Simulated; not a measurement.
# Run report: C₂H₆O, molecular dynamics (part 1 of 5)

System: C₂H₆O.
Method: UKS B3LYP-D4/STO-3G.

It belongs to a series of runs on one base structure; here: dynamics from the start. Figures and captions count atoms from 1; the log counts them from 0 in places.

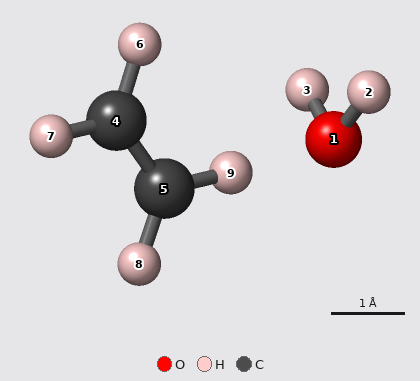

**Figure 1.** The starting structure (ball-and-stick view, seen at a tilt; atoms are numbered from 1 in the order of the input). Bond lengths as drawn: C–C 1.33 Å, C–H 1.10 to 1.12 Å and H–O 1.03 Å.

## Input file
```yaml
crystal:
  periodic: [false, false, false]
  atoms:
    - { symbol: O, position_ang: [0.560664, 0.180144, -2.07209] }
    - { symbol: H, position_ang: [-0.277845, 0.727779, -2.290726] }
    - { symbol: H, position_ang: [0.199467, -0.742449, -2.335148] }
    - { symbol: C, position_ang: [-0.653539, -0.126516, 1.437105] }
    - { symbol: C, position_ang: [0.496469, 0.073588, 0.793274] }
    - { symbol: H, position_ang: [-1.604879, -0.251787, 0.904405] }
    - { symbol: H, position_ang: [-0.718933, -0.179537, 2.531142] }
    - { symbol: H, position_ang: [1.434189, 0.19147, 1.352736] }
    - { symbol: H, position_ang: [0.564408, 0.127407, -0.320798] }
magnetization:
  spin_polarized: true
basis:
  gaussian: { orbitals: STO-3G }
hamiltonian:
  xc: b3lyp
  dispersion: d4
md:
  timestep: 0.5
  n_steps: 100
  ensemble: nve
  temperature: 1500.0
  initial_velocities: maxwell_boltzmann
  seed: 534762
```

Machine: 1 thread of Arm Neoverse V1, 24 GiB of memory available, shared host.

Run as:
```bash
dft run input.yaml --threads 1 --pin off --max-ram 2048MiB --backend cpu --events-out ev --progress --plain --runs-dir out
```

## The program's output
```
Engine: dft, aarch64-unknown-linux-gnu
Functional definition: B3LYP
  parameter a0 = 0.2
  parameter ax = 0.72
  parameter ac = 0.81
  exchange = (1 - a0 - ax)*slater_x + ax*b88_x + a0*exact_x
  correlation = (1 - ac)*vwn_rpa_c + ac*lyp_c
299 factors; integrals over basis functions are off by at most 1.6e-5 eV
mean field evaluation 1: about -4161.5093 eV, gradient 9.5e0 eV
mean field evaluation 2: about -4161.6463 eV, gradient 9.0e0 eV
mean field evaluation 4: about -4162.1346 eV, gradient 9.1e-1 eV
mean field evaluation 8: about -4162.0738 eV, gradient 9.9e-4 eV
mean field -4162.07378889 eV, -152.9533905868 hartree, gradient 5.9e-6 eV, S^2 0.000000; 0 other end points of the search recorded, 0 dependent functions left out
the calculation of the forces begins
reference -4162.07396622 eV, -152.9533971033 hartree; 13, 13 occupied and 8, 8 virtual orbitals, 299 factors
md step     0: t =     0.00 fs  T =  1500.0 K  F+E_penalty+E_count = -4162.20769698 eV  E_kin = 1.357230 eV  conserved = -4160.85046699 eV  (23 SCF iters)
these checks for a lower state are left out or cut short: starts, cluster_reference, orbital_swaps, neighbouring_geometries, increment
299 factors; integrals over basis functions are off by at most 1.6e-5 eV
mean field evaluation 16: about -4162.0073 eV, gradient 5.9e-5 eV
mean field -4162.00728410 eV, -152.9509465809 hartree, gradient 1.0e-5 eV, S^2 0.000000; 0 other end points of the search recorded, 0 dependent functions left out
the calculation of the forces begins
reference -4162.00746148 eV, -152.9509530994 hartree; 13, 13 occupied and 8, 8 virtual orbitals, 299 factors
md step     1: t =     0.50 fs  T =  1429.5 K  F+E_penalty+E_count = -4162.14137966 eV  E_kin = 1.293399 eV  conserved = -4160.84798106 eV  (28 SCF iters, 3 dispersion substeps)
[... from here on the SCF iterations and repeated set-up lines of each step are left out, up to the last step ...]
md step     2: t =     1.00 fs  T =  1248.2 K  F+E_penalty+E_count = -4161.97363319 eV  E_kin = 1.129412 eV  conserved = -4160.84422117 eV  (28 SCF iters, 3 dispersion substeps)
md step     3: t =     1.50 fs  T =  1016.5 K  F+E_penalty+E_count = -4161.76036663 eV  E_kin = 0.919767 eV  conserved = -4160.84059983 eV  (28 SCF iters, 3 dispersion substeps)
md step     4: t =     2.00 fs  T =   794.9 K  F+E_penalty+E_count = -4161.55727658 eV  E_kin = 0.719259 eV  conserved = -4160.83801754 eV  (28 SCF iters, 3 dispersion substeps)
md step     5: t =     2.50 fs  T =   627.8 K  F+E_penalty+E_count = -4161.40490728 eV  E_kin = 0.568036 eV  conserved = -4160.83687158 eV  (27 SCF iters, 3 dispersion substeps)
md step     6: t =     3.00 fs  T =   535.6 K  F+E_penalty+E_count = -4161.32174343 eV  E_kin = 0.484649 eV  conserved = -4160.83709468 eV  (28 SCF iters, 3 dispersion substeps)
md step     7: t =     3.50 fs  T =   515.4 K  F+E_penalty+E_count = -4161.30466840 eV  E_kin = 0.466312 eV  conserved = -4160.83835597 eV  (28 SCF iters, 3 dispersion substeps)
md step     8: t =     4.00 fs  T =   545.4 K  F+E_penalty+E_count = -4161.33384216 eV  E_kin = 0.493517 eV  conserved = -4160.84032542 eV  (27 SCF iters, 3 dispersion substeps)
md step     9: t =     4.50 fs  T =   591.9 K  F+E_penalty+E_count = -4161.37828963 eV  E_kin = 0.535567 eV  conserved = -4160.84272270 eV  (27 SCF iters, 3 dispersion substeps)
md step    10: t =     5.00 fs  T =   615.1 K  F+E_penalty+E_count = -4161.40157434 eV  E_kin = 0.556563 eV  conserved = -4160.84501127 eV  (27 SCF iters, 3 dispersion substeps)
md step    11: t =     5.50 fs  T =   581.1 K  F+E_penalty+E_count = -4161.37175956 eV  E_kin = 0.525798 eV  conserved = -4160.84596176 eV  (26 SCF iters, 3 dispersion substeps)
md step    12: t =     6.00 fs  T =   482.8 K  F+E_penalty+E_count = -4161.28077684 eV  E_kin = 0.436869 eV  conserved = -4160.84390741 eV  (26 SCF iters, 3 dispersion substeps)
md step    13: t =     6.50 fs  T =   362.9 K  F+E_penalty+E_count = -4161.16707253 eV  E_kin = 0.328361 eV  conserved = -4160.83871164 eV  (26 SCF iters, 3 dispersion substeps)
md step    14: t =     7.00 fs  T =   307.7 K  F+E_penalty+E_count = -4161.11246582 eV  E_kin = 0.278453 eV  conserved = -4160.83401286 eV  (26 SCF iters, 3 dispersion substeps)
md step    15: t =     7.50 fs  T =   389.2 K  F+E_penalty+E_count = -4161.18677838 eV  E_kin = 0.352184 eV  conserved = -4160.83459455 eV  (25 SCF iters, 3 dispersion substeps)
md step    16: t =     8.00 fs  T =   598.0 K  F+E_penalty+E_count = -4161.38127103 eV  E_kin = 0.541115 eV  conserved = -4160.84015636 eV  (25 SCF iters, 3 dispersion substeps)
md step    17: t =     8.50 fs  T =   847.3 K  F+E_penalty+E_count = -4161.61255337 eV  E_kin = 0.766653 eV  conserved = -4160.84590075 eV  (23 SCF iters, 3 dispersion substeps)
md step    18: t =     9.00 fs  T =  1040.5 K  F+E_penalty+E_count = -4161.78995339 eV  E_kin = 0.941450 eV  conserved = -4160.84850340 eV  (27 SCF iters, 3 dispersion substeps)
md step    19: t =     9.50 fs  T =  1126.3 K  F+E_penalty+E_count = -4161.86700230 eV  E_kin = 1.019063 eV  conserved = -4160.84793958 eV  (27 SCF iters, 3 dispersion substeps)
md step    20: t =    10.00 fs  T =  1105.9 K  F+E_penalty+E_count = -4161.84625527 eV  E_kin = 1.000665 eV  conserved = -4160.84559044 eV  (27 SCF iters, 3 dispersion substeps)
md step    21: t =    10.50 fs  T =  1014.2 K  F+E_penalty+E_count = -4161.76043054 eV  E_kin = 0.917713 eV  conserved = -4160.84271729 eV  (27 SCF iters, 3 dispersion substeps)
md step    22: t =    11.00 fs  T =   898.2 K  F+E_penalty+E_count = -4161.65279984 eV  E_kin = 0.812666 eV  conserved = -4160.84013428 eV  (28 SCF iters, 3 dispersion substeps)
md step    23: t =    11.50 fs  T =   801.4 K  F+E_penalty+E_count = -4161.56349404 eV  E_kin = 0.725150 eV  conserved = -4160.83834429 eV  (28 SCF iters, 3 dispersion substeps)
md step    24: t =    12.00 fs  T =   755.0 K  F+E_penalty+E_count = -4161.52077352 eV  E_kin = 0.683136 eV  conserved = -4160.83763715 eV  (28 SCF iters, 3 dispersion substeps)
md step    25: t =    12.50 fs  T =   771.3 K  F+E_penalty+E_count = -4161.53597531 eV  E_kin = 0.697854 eV  conserved = -4160.83812159 eV  (28 SCF iters, 3 dispersion substeps)
md step    26: t =    13.00 fs  T =   841.9 K  F+E_penalty+E_count = -4161.60155909 eV  E_kin = 0.761789 eV  conserved = -4160.83976993 eV  (28 SCF iters, 3 dispersion substeps)
md step    27: t =    13.50 fs  T =   938.7 K  F+E_penalty+E_count = -4161.69172253 eV  E_kin = 0.849319 eV  conserved = -4160.84240312 eV  (27 SCF iters, 3 dispersion substeps)
md step    28: t =    14.00 fs  T =  1017.4 K  F+E_penalty+E_count = -4161.76606337 eV  E_kin = 0.920570 eV  conserved = -4160.84549290 eV  (27 SCF iters, 3 dispersion substeps)
md step    29: t =    14.50 fs  T =  1029.3 K  F+E_penalty+E_count = -4161.77920946 eV  E_kin = 0.931370 eV  conserved = -4160.84783896 eV  (27 SCF iters, 3 dispersion substeps)
md step    30: t =    15.00 fs  T =   942.5 K  F+E_penalty+E_count = -4161.70039411 eV  E_kin = 0.852803 eV  conserved = -4160.84759108 eV  (26 SCF iters, 3 dispersion substeps)
md step    31: t =    15.50 fs  T =   770.5 K  F+E_penalty+E_count = -4161.54066390 eV  E_kin = 0.697139 eV  conserved = -4160.84352520 eV  (25 SCF iters, 3 dispersion substeps)
md step    32: t =    16.00 fs  T =   585.4 K  F+E_penalty+E_count = -4161.36716754 eV  E_kin = 0.529640 eV  conserved = -4160.83752771 eV  (26 SCF iters, 3 dispersion substeps)
md step    33: t =    16.50 fs  T =   482.4 K  F+E_penalty+E_count = -4161.27115357 eV  E_kin = 0.436519 eV  conserved = -4160.83463476 eV  (26 SCF iters, 3 dispersion substeps)
md step    34: t =    17.00 fs  T =   506.0 K  F+E_penalty+E_count = -4161.29540073 eV  E_kin = 0.457867 eV  conserved = -4160.83753376 eV  (25 SCF iters, 3 dispersion substeps)
md step    35: t =    17.50 fs  T =   612.4 K  F+E_penalty+E_count = -4161.39712590 eV  E_kin = 0.554144 eV  conserved = -4160.84298212 eV  (23 SCF iters, 3 dispersion substeps)
md step    36: t =    18.00 fs  T =   714.0 K  F+E_penalty+E_count = -4161.49251928 eV  E_kin = 0.646065 eV  conserved = -4160.84645387 eV  (28 SCF iters, 3 dispersion substeps)
md step    37: t =    18.50 fs  T =   747.4 K  F+E_penalty+E_count = -4161.52287178 eV  E_kin = 0.676225 eV  conserved = -4160.84664663 eV  (28 SCF iters, 3 dispersion substeps)
md step    38: t =    19.00 fs  T =   700.1 K  F+E_penalty+E_count = -4161.47819025 eV  E_kin = 0.633487 eV  conserved = -4160.84470328 eV  (28 SCF iters, 3 dispersion substeps)
md step    39: t =    19.50 fs  T =   598.4 K  F+E_penalty+E_count = -4161.38347166 eV  E_kin = 0.541411 eV  conserved = -4160.84206091 eV  (28 SCF iters, 3 dispersion substeps)
md step    40: t =    20.00 fs  T =   483.8 K  F+E_penalty+E_count = -4161.27735322 eV  E_kin = 0.437725 eV  conserved = -4160.83962802 eV  (28 SCF iters, 3 dispersion substeps)
md step    41: t =    20.50 fs  T =   397.1 K  F+E_penalty+E_count = -4161.19714323 eV  E_kin = 0.359266 eV  conserved = -4160.83787679 eV  (28 SCF iters, 3 dispersion substeps)
md step    42: t =    21.00 fs  T =   368.4 K  F+E_penalty+E_count = -4161.17036789 eV  E_kin = 0.333313 eV  conserved = -4160.83705526 eV  (28 SCF iters, 3 dispersion substeps)
md step    43: t =    21.50 fs  T =   412.2 K  F+E_penalty+E_count = -4161.21025074 eV  E_kin = 0.373000 eV  conserved = -4160.83725045 eV  (29 SCF iters, 3 dispersion substeps)
md step    44: t =    22.00 fs  T =   525.6 K  F+E_penalty+E_count = -4161.31400268 eV  E_kin = 0.475561 eV  conserved = -4160.83844184 eV  (28 SCF iters, 3 dispersion substeps)
md step    45: t =    22.50 fs  T =   687.9 K  F+E_penalty+E_count = -4161.46300526 eV  E_kin = 0.622415 eV  conserved = -4160.84059027 eV  (28 SCF iters, 3 dispersion substeps)
md step    46: t =    23.00 fs  T =   862.4 K  F+E_penalty+E_count = -4161.62390015 eV  E_kin = 0.780359 eV  conserved = -4160.84354095 eV  (27 SCF iters, 3 dispersion substeps)
md step    47: t =    23.50 fs  T =  1000.9 K  F+E_penalty+E_count = -4161.75228446 eV  E_kin = 0.905670 eV  conserved = -4160.84661460 eV  (27 SCF iters, 3 dispersion substeps)
md step    48: t =    24.00 fs  T =  1057.0 K  F+E_penalty+E_count = -4161.80464028 eV  E_kin = 0.956389 eV  conserved = -4160.84825104 eV  (26 SCF iters, 3 dispersion substeps)
md step    49: t =    24.50 fs  T =  1011.9 K  F+E_penalty+E_count = -4161.76223394 eV  E_kin = 0.915605 eV  conserved = -4160.84662856 eV  (26 SCF iters, 3 dispersion substeps)
md step    50: t =    25.00 fs  T =   899.6 K  F+E_penalty+E_count = -4161.65584528 eV  E_kin = 0.814002 eV  conserved = -4160.84184281 eV  (25 SCF iters, 3 dispersion substeps)
md step    51: t =    25.50 fs  T =   798.9 K  F+E_penalty+E_count = -4161.56031095 eV  E_kin = 0.722865 eV  conserved = -4160.83744600 eV  (25 SCF iters, 3 dispersion substeps)
md step    52: t =    26.00 fs  T =   778.4 K  F+E_penalty+E_count = -4161.54167467 eV  E_kin = 0.704298 eV  conserved = -4160.83737675 eV  (23 SCF iters, 3 dispersion substeps)
md step    53: t =    26.50 fs  T =   840.4 K  F+E_penalty+E_count = -4161.60162566 eV  E_kin = 0.760376 eV  conserved = -4160.84124965 eV  (26 SCF iters, 3 dispersion substeps)
md step    54: t =    27.00 fs  T =   924.5 K  F+E_penalty+E_count = -4161.68190857 eV  E_kin = 0.836522 eV  conserved = -4160.84538612 eV  (27 SCF iters, 3 dispersion substeps)
md step    55: t =    27.50 fs  T =   961.0 K  F+E_penalty+E_count = -4161.71665416 eV  E_kin = 0.869540 eV  conserved = -4160.84711387 eV  (27 SCF iters, 3 dispersion substeps)
md step    56: t =    28.00 fs  T =   914.9 K  F+E_penalty+E_count = -4161.67400199 eV  E_kin = 0.827780 eV  conserved = -4160.84622214 eV  (27 SCF iters, 3 dispersion substeps)
md step    57: t =    28.50 fs  T =   794.4 K  F+E_penalty+E_count = -4161.56261580 eV  E_kin = 0.718813 eV  conserved = -4160.84380233 eV  (27 SCF iters, 3 dispersion substeps)
md step    58: t =    29.00 fs  T =   636.6 K  F+E_penalty+E_count = -4161.41696339 eV  E_kin = 0.575977 eV  conserved = -4160.84098612 eV  (27 SCF iters, 3 dispersion substeps)
md step    59: t =    29.50 fs  T =   487.7 K  F+E_penalty+E_count = -4161.27984689 eV  E_kin = 0.441311 eV  conserved = -4160.83853568 eV  (27 SCF iters, 3 dispersion substeps)
md step    60: t =    30.00 fs  T =   389.6 K  F+E_penalty+E_count = -4161.18951334 eV  E_kin = 0.352545 eV  conserved = -4160.83696831 eV  (27 SCF iters, 3 dispersion substeps)
md step    61: t =    30.50 fs  T =   369.1 K  F+E_penalty+E_count = -4161.17066198 eV  E_kin = 0.333995 eV  conserved = -4160.83666687 eV  (28 SCF iters, 3 dispersion substeps)
md step    62: t =    31.00 fs  T =   431.5 K  F+E_penalty+E_count = -4161.22817808 eV  E_kin = 0.390406 eV  conserved = -4160.83777159 eV  (27 SCF iters, 3 dispersion substeps)
md step    63: t =    31.50 fs  T =   558.1 K  F+E_penalty+E_count = -4161.34502579 eV  E_kin = 0.504965 eV  conserved = -4160.84006071 eV  (27 SCF iters, 3 dispersion substeps)
md step    64: t =    32.00 fs  T =   710.5 K  F+E_penalty+E_count = -4161.48591762 eV  E_kin = 0.642913 eV  conserved = -4160.84300473 eV  (27 SCF iters, 3 dispersion substeps)
md step    65: t =    32.50 fs  T =   840.2 K  F+E_penalty+E_count = -4161.60609233 eV  E_kin = 0.760255 eV  conserved = -4160.84583752 eV  (27 SCF iters, 3 dispersion substeps)
md step    66: t =    33.00 fs  T =   902.7 K  F+E_penalty+E_count = -4161.66420763 eV  E_kin = 0.816765 eV  conserved = -4160.84744218 eV  (27 SCF iters, 3 dispersion substeps)
md step    67: t =    33.50 fs  T =   877.1 K  F+E_penalty+E_count = -4161.64013051 eV  E_kin = 0.793652 eV  conserved = -4160.84647869 eV  (26 SCF iters, 3 dispersion substeps)
md step    68: t =    34.00 fs  T =   786.1 K  F+E_penalty+E_count = -4161.55387508 eV  E_kin = 0.711267 eV  conserved = -4160.84260772 eV  (23 SCF iters, 3 dispersion substeps)
md step    69: t =    34.50 fs  T =   695.3 K  F+E_penalty+E_count = -4161.46725749 eV  E_kin = 0.629140 eV  conserved = -4160.83811784 eV  (23 SCF iters, 3 dispersion substeps)
md step    70: t =    35.00 fs  T =   675.7 K  F+E_penalty+E_count = -4161.44814657 eV  E_kin = 0.611429 eV  conserved = -4160.83671768 eV  (23 SCF iters, 3 dispersion substeps)
md step    71: t =    35.50 fs  T =   749.4 K  F+E_penalty+E_count = -4161.51745429 eV  E_kin = 0.678028 eV  conserved = -4160.83942667 eV  (25 SCF iters, 3 dispersion substeps)
md step    72: t =    36.00 fs  T =   873.9 K  F+E_penalty+E_count = -4161.63436157 eV  E_kin = 0.790743 eV  conserved = -4160.84361857 eV  (25 SCF iters, 3 dispersion substeps)
md step    73: t =    36.50 fs  T =   980.1 K  F+E_penalty+E_count = -4161.73313826 eV  E_kin = 0.886796 eV  conserved = -4160.84634186 eV  (27 SCF iters, 3 dispersion substeps)
md step    74: t =    37.00 fs  T =  1017.7 K  F+E_penalty+E_count = -4161.76746671 eV  E_kin = 0.920848 eV  conserved = -4160.84661897 eV  (28 SCF iters, 3 dispersion substeps)
md step    75: t =    37.50 fs  T =   975.6 K  F+E_penalty+E_count = -4161.72784385 eV  E_kin = 0.882779 eV  conserved = -4160.84506512 eV  (27 SCF iters, 3 dispersion substeps)
md step    76: t =    38.00 fs  T =   875.1 K  F+E_penalty+E_count = -4161.63453192 eV  E_kin = 0.791829 eV  conserved = -4160.84270251 eV  (27 SCF iters, 3 dispersion substeps)
md step    77: t =    38.50 fs  T =   754.0 K  F+E_penalty+E_count = -4161.52252681 eV  E_kin = 0.682226 eV  conserved = -4160.84030080 eV  (27 SCF iters, 3 dispersion substeps)
md step    78: t =    39.00 fs  T =   652.7 K  F+E_penalty+E_count = -4161.42896923 eV  E_kin = 0.590613 eV  conserved = -4160.83835665 eV  (28 SCF iters, 3 dispersion substeps)
md step    79: t =    39.50 fs  T =   604.6 K  F+E_penalty+E_count = -4161.38431817 eV  E_kin = 0.547015 eV  conserved = -4160.83730364 eV  (28 SCF iters, 3 dispersion substeps)
md step    80: t =    40.00 fs  T =   627.0 K  F+E_penalty+E_count = -4161.40489417 eV  E_kin = 0.567334 eV  conserved = -4160.83755992 eV  (28 SCF iters, 3 dispersion substeps)
md step    81: t =    40.50 fs  T =   715.1 K  F+E_penalty+E_count = -4161.48636449 eV  E_kin = 0.647055 eV  conserved = -4160.83930993 eV  (27 SCF iters, 3 dispersion substeps)
md step    82: t =    41.00 fs  T =   838.9 K  F+E_penalty+E_count = -4161.60132193 eV  E_kin = 0.759080 eV  conserved = -4160.84224175 eV  (28 SCF iters, 3 dispersion substeps)
md step    83: t =    41.50 fs  T =   949.6 K  F+E_penalty+E_count = -4161.70469226 eV  E_kin = 0.859203 eV  conserved = -4160.84548905 eV  (27 SCF iters, 3 dispersion substeps)
md step    84: t =    42.00 fs  T =   994.6 K  F+E_penalty+E_count = -4161.74775784 eV  E_kin = 0.899975 eV  conserved = -4160.84778286 eV  (27 SCF iters, 3 dispersion substeps)
md step    85: t =    42.50 fs  T =   939.9 K  F+E_penalty+E_count = -4161.69820242 eV  E_kin = 0.850414 eV  conserved = -4160.84778803 eV  (27 SCF iters, 3 dispersion substeps)
md step    86: t =    43.00 fs  T =   790.6 K  F+E_penalty+E_count = -4161.56019633 eV  E_kin = 0.715358 eV  conserved = -4160.84483786 eV  (27 SCF iters, 3 dispersion substeps)
md step    87: t =    43.50 fs  T =   600.0 K  F+E_penalty+E_count = -4161.38284546 eV  E_kin = 0.542894 eV  conserved = -4160.83995148 eV  (23 SCF iters, 3 dispersion substeps)
md step    88: t =    44.00 fs  T =   449.8 K  F+E_penalty+E_count = -4161.24290305 eV  E_kin = 0.406994 eV  conserved = -4160.83590935 eV  (27 SCF iters, 3 dispersion substeps)
md step    89: t =    44.50 fs  T =   405.9 K  F+E_penalty+E_count = -4161.20263289 eV  E_kin = 0.367304 eV  conserved = -4160.83532847 eV  (26 SCF iters, 3 dispersion substeps)
md step    90: t =    45.00 fs  T =   478.4 K  F+E_penalty+E_count = -4161.27122127 eV  E_kin = 0.432895 eV  conserved = -4160.83832647 eV  (26 SCF iters, 3 dispersion substeps)
md step    91: t =    45.50 fs  T =   619.2 K  F+E_penalty+E_count = -4161.40274524 eV  E_kin = 0.560226 eV  conserved = -4160.84251965 eV  (27 SCF iters, 3 dispersion substeps)
md step    92: t =    46.00 fs  T =   757.8 K  F+E_penalty+E_count = -4161.53096586 eV  E_kin = 0.685653 eV  conserved = -4160.84531277 eV  (27 SCF iters, 3 dispersion substeps)
md step    93: t =    46.50 fs  T =   843.2 K  F+E_penalty+E_count = -4161.60872807 eV  E_kin = 0.762963 eV  conserved = -4160.84576552 eV  (27 SCF iters, 3 dispersion substeps)
md step    94: t =    47.00 fs  T =   861.8 K  F+E_penalty+E_count = -4161.62428341 eV  E_kin = 0.779815 eV  conserved = -4160.84446827 eV  (27 SCF iters, 3 dispersion substeps)
md step    95: t =    47.50 fs  T =   831.0 K  F+E_penalty+E_count = -4161.59432982 eV  E_kin = 0.751882 eV  conserved = -4160.84244800 eV  (28 SCF iters, 3 dispersion substeps)
md step    96: t =    48.00 fs  T =   782.9 K  F+E_penalty+E_count = -4161.54885072 eV  E_kin = 0.708390 eV  conserved = -4160.84046086 eV  (28 SCF iters, 3 dispersion substeps)
md step    97: t =    48.50 fs  T =   751.3 K  F+E_penalty+E_count = -4161.51876100 eV  E_kin = 0.679820 eV  conserved = -4160.83894101 eV  (28 SCF iters, 3 dispersion substeps)
md step    98: t =    49.00 fs  T =   762.4 K  F+E_penalty+E_count = -4161.52809717 eV  E_kin = 0.689873 eV  conserved = -4160.83822409 eV  (28 SCF iters, 3 dispersion substeps)
md step    99: t =    49.50 fs  T =   828.3 K  F+E_penalty+E_count = -4161.58807472 eV  E_kin = 0.749422 eV  conserved = -4160.83865320 eV  (27 SCF iters, 3 dispersion substeps)
these checks for a lower state are left out or cut short: starts, cluster_reference, orbital_swaps, neighbouring_geometries, increment
299 factors; integrals over basis functions are off by at most 2.4e-5 eV
mean field -4161.55647173 eV, -152.9343795319 hartree, gradient 1.1e-5 eV, S^2 0.000000; 0 other end points of the search recorded, 0 dependent functions left out
the calculation of the forces begins
reference -4161.55664595 eV, -152.9343859342 hartree; 13, 13 occupied and 8, 8 virtual orbitals, 299 factors
299 factors; integrals over basis functions are off by at most 2.4e-5 eV
mean field -4161.55647173 eV, -152.9343795319 hartree, gradient 1.1e-5 eV, S^2 0.000000; 1 other end points of the search recorded, 0 dependent functions left out
the calculation of the forces begins
reference -4161.55664595 eV, -152.9343859342 hartree; 13, 13 occupied and 8, 8 virtual orbitals, 299 factors
md step   100: t =    50.00 fs  T =   940.8 K  F+E_penalty+E_count = -4161.69170323 eV  E_kin = 0.851288 eV  conserved = -4160.84041546 eV  (25 SCF iters, 3 dispersion substeps)
```

Run time: the B3LYP-D4/STO-3G dynamics run behind this (9 atoms in its input) took 2.4 min of wall time on one thread of Arm Neoverse V1. The machine was shared with other jobs. The program was a development build.
